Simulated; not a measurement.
# Amorphous germanium: pair distribution functions

Amorphous germanium at 5.13 g/cm³. 61 atoms were melted at 3500 K with Tersoff's potential (1989) and cooled to 100 K at 5 K/ps. After that cell and atoms were relaxed with PBEsol. g(r) compares the number of pairs at each distance with that of a uniform spread of atoms; distances are smeared by 0.07 Å.

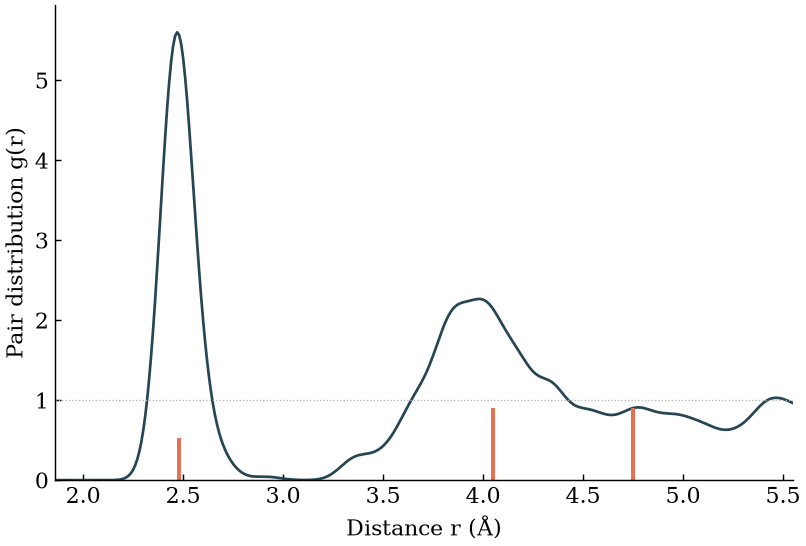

The Ge–Ge bonds average 2.49 Å, with a spread of 0.07 Å. Any cutoff between 2.92 and 3.31 Å counts the same neighbours: 4.03 for each Ge atom on average. Bars mark the neighbour shells that the diamond structure has at this density, taller where they hold more atoms. The second peak, at 4.0 Å, stands near the second shell but is broad; the third shell, at 4.7 Å, has no peak of its own. The curves end at 5.6 Å, half the width of the periodic box.

Unless a measurement is named, the values are calculated.

Run time: 2.5 min on 4 threads of Arm Neoverse V2, shared host (cell relaxation, PBEsol, Ge, 61 atoms, k-mesh 1×1×1, cutoff 420 eV).
